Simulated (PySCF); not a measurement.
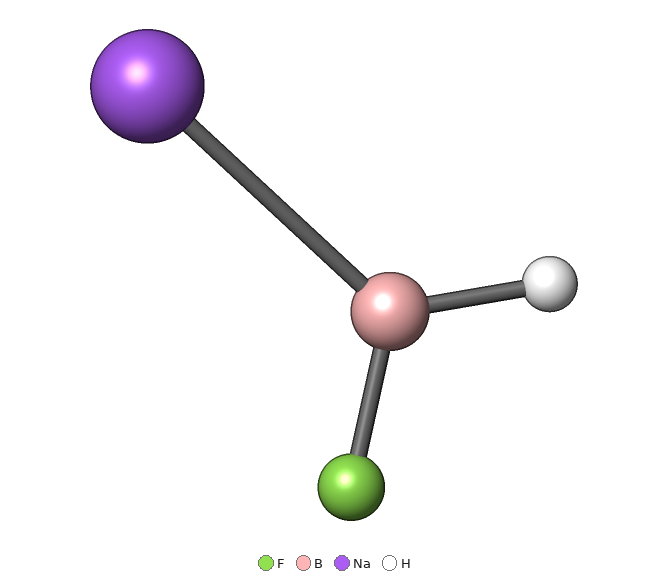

The geometry was computed by an optimisation with PBE0-D4/def2-TZVP. No frequency run is at hand to confirm it as a minimum. Properties computed with RHF-CCSD(T), frozen core/def2-TZVPP, density fitting (PySCF 2.14.0).

Q: Give the T1 diagnostic at this level.

A: 0.013.

The CCSD(T)/def2-TZVPP run behind this (4 atoms in its input) took 31 s of wall time on 2 threads of AMD EPYC 7B13. The host was shared, so the time is rough.
